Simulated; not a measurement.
# HSE06 against PBE: Kohn-Sham gap in amorphous SiO2

Calculated with an electronic-structure code: Kohn-Sham DFT, HSE06, PAW (set soft_2), plane waves; cutoff 420 eV, Γ point, fermi-dirac smearing of 0.025 eV. The atoms of each member were relaxed first with PBE on the 1×1×1 mesh. First member, as built: 96 atoms (32 Si, 64 O) placed at random at 1.9 g/cm³, melted at 5000 K for 10 ps at fixed volume with the Vashishta potential (Vashishta, Kalia, Rino and Ebbsjo, Phys. Rev. B 41, 12197 (1990)). Quenched from 5000 K to 300 K at 50 K/ps and fixed volume, held 5 ps, then minimised at fixed cell. Last member, as built: 96 atoms (32 Si, 64 O) placed at random at 2.8 g/cm³, melted at 5000 K for 10 ps at fixed volume with the Vashishta potential (Vashishta, Kalia, Rino and Ebbsjo, Phys. Rev. B 41, 12197 (1990)). Quenched from 5000 K to 300 K at 50 K/ps and fixed volume, held 5 ps, then minimised at fixed cell. Each member is solved with PBE and with HSE06 on the same k-mesh and geometry; rows are sorted by gap, not by place in the series. The gap is that between the highest filled and the lowest empty Kohn-Sham level on the run's k-points.

| gap with PBE (eV) | gap with HSE06 (eV) | density (g/cm³) | formula |
| --- | --- | --- | --- |
| 1.657 | 3.336 | 2.2 | Si32O64 |
| 2.295 | 3.890 | 2 | Si32O64 |
| 2.780 | ? | ? | ? |
| 3.583 | 5.337 | 2.8 | Si32O64 |
| 3.891 | 5.701 | 2.3 | Si32O64 |
| 4.271 | 6.147 | 2.6 | Si32O64 |
| 4.617 | 6.342 | 1.9 | Si32O64 |
| 5.239 | 7.085 | 2.45 | Si32O64 |

**Question.** Fit a straight line to the rows given and interpolate to the withheld row.

**Working.**

Take u as the gap with PBE and v as that with HSE06.

| u (eV) | v (eV) |
| --- | --- |
| 1.6574 | 3.3357 |
| 2.2948 | 3.8904 |
| 3.5832 | 5.3366 |
| 3.8911 | 5.7011 |
| 4.2706 | 6.147 |
| 4.6173 | 6.342 |
| 5.2395 | 7.0847 |

With n = 7: mean u = 3.65056, mean v = 5.40536, Σ(u − ū)² = 9.7169, Σ(u − ū)(v − v̄) = 10.289. Slope b = 10.289 / 9.7169 = 1.0588; intercept a = v̄ − b ū = 1.5400.

At u = 2.780, v = a + b u.

Prediction at 2.780: 4.484 eV. The run gave 4.412 eV, so the fit is high by 0.071 eV (1.6 % of the value).

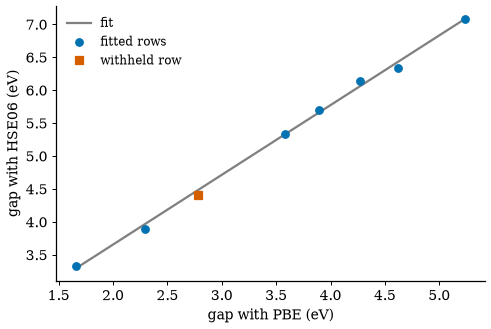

The fit, the rows that it rests on and the withheld row.

The slope is 1.06; over all rows the hybrid's shift lies between 1.60 and 1.88 eV. Among the rows given, the largest miss of the fit is at 4.617, by 0.087 eV (2.3 % of the range of the table).

Limits: One quenched sample a member. The mesh needn't hold the band edges. In these disordered cells defect or tail levels can set the gap, so it needn't be a band gap.

Wall times in the study that this comes from, which may hold more runs than are used here (SiO2, 96 atoms), on shared hosts:

| run | level | k-mesh | cutoff | hardware | runs | wall time |
| --- | --- | --- | --- | --- | --- | --- |
| SCF | PBE | 1×1×1 | 420 eV | 4 threads of Arm Neoverse V1 | 4 | 11 to 16 s each |
| relaxation of atoms | PBE | 1×1×1 | 420 eV | 4 threads of Arm Neoverse V1 | 4 | 39 s to 1.9 min each |
| SCF and DOS | PBE | 1×1×1 to 2×2×2 | 420 eV | 4 threads of Arm Neoverse V1 | 8 | 17 s to 4.1 min each |
| SCF and DOS | HSE06 | 1×1×1 | 420 eV | 4 threads of Arm Neoverse V1 | 4 | 4.5 to 5.6 min each |
| SCF and DOS | r2SCAN | 1×1×1 | 500 eV | 4 threads of Arm Neoverse V1 | 4 | 43 to 64 s each |
| SCF and DOS | PBEsol | 1×1×1 | 420 eV | 4 threads of Arm Neoverse V1 | 4 | 18 to 24 s each |
| SCF | PBE | 1×1×1 | 420 eV | 4 threads of Intel Xeon Platinum 8488C (Sapphire Rapids) | 1 | 19 s |
| relaxation of atoms | PBE | 1×1×1 | 420 eV | 4 threads of Intel Xeon Platinum 8488C (Sapphire Rapids) | 1 | 84 s |
| SCF and DOS | PBE | 1×1×1 | 420 eV | 4 threads of Intel Xeon Platinum 8488C (Sapphire Rapids) | 1 | 13 s |
| SCF and DOS | HSE06 | 1×1×1 | 420 eV | 4 threads of Intel Xeon Platinum 8488C (Sapphire Rapids) | 1 | 3.3 min |
| SCF and DOS | r2SCAN | 1×1×1 | 500 eV | 4 threads of Intel Xeon Platinum 8488C (Sapphire Rapids) | 1 | 35 s |
| SCF and DOS | PBEsol | 1×1×1 | 420 eV | 4 threads of Intel Xeon Platinum 8488C (Sapphire Rapids) | 1 | 16 s |
| SCF | PBE | 1×1×1 | 420 eV | 4 threads of Intel Xeon 6975P-C (Granite Rapids) | 1 | 7.9 s |
| relaxation of atoms | PBE | 1×1×1 | 420 eV | 4 threads of Intel Xeon 6975P-C (Granite Rapids) | 1 | 84 s |
| SCF and DOS | PBE | 1×1×1 | 420 eV | 4 threads of Intel Xeon 6975P-C (Granite Rapids) | 1 | 10 s |
| SCF and DOS | HSE06 | 1×1×1 | 420 eV | 4 threads of Intel Xeon 6975P-C (Granite Rapids) | 1 | 3 min |
| SCF and DOS | r2SCAN | 1×1×1 | 500 eV | 4 threads of Intel Xeon 6975P-C (Granite Rapids) | 1 | 26 s |
| SCF and DOS | PBEsol | 1×1×1 | 420 eV | 4 threads of Intel Xeon 6975P-C (Granite Rapids) | 1 | 10 s |
| SCF | PBE | 1×1×1 | 420 eV | 4 threads of Arm Neoverse V2 | 1 | 13 s |
| relaxation of atoms | PBE | 1×1×1 | 420 eV | 4 threads of Arm Neoverse V2 | 1 | 2.8 min |
| SCF and DOS | PBE | 1×1×1 to 2×2×2 | 420 eV | 4 threads of Arm Neoverse V2 | 2 | 20 s to 3.2 min each |
| SCF and DOS | HSE06 | 1×1×1 | 420 eV | 4 threads of Arm Neoverse V2 | 1 | 4.5 min |
| SCF and DOS | r2SCAN | 1×1×1 | 500 eV | 4 threads of Arm Neoverse V2 | 1 | 53 s |
| SCF and DOS | PBEsol | 1×1×1 | 420 eV | 4 threads of Arm Neoverse V2 | 1 | 20 s |
| SCF | PBE | 1×1×1 | 420 eV | 4 threads of Arm Neoverse N1 | 1 | 30 s |
| relaxation of atoms | PBE | 1×1×1 | 420 eV | 4 threads of Arm Neoverse N1 | 1 | 7.1 min |
| SCF and DOS | PBE | 1×1×1 | 420 eV | 4 threads of Arm Neoverse N1 | 1 | 40 s |
| SCF and DOS | HSE06 | 1×1×1 | 420 eV | 4 threads of Arm Neoverse N1 | 1 | 11 min |
| SCF and DOS | r2SCAN | 1×1×1 | 500 eV | 4 threads of Arm Neoverse N1 | 1 | 1.7 min |
| SCF and DOS | PBEsol | 1×1×1 | 420 eV | 4 threads of Arm Neoverse N1 | 1 | 41 s |

[Hosts, paths, dates, database ids (printed as entryN), source tags and the programs' standing remarks are cut or masked in the printed files.]
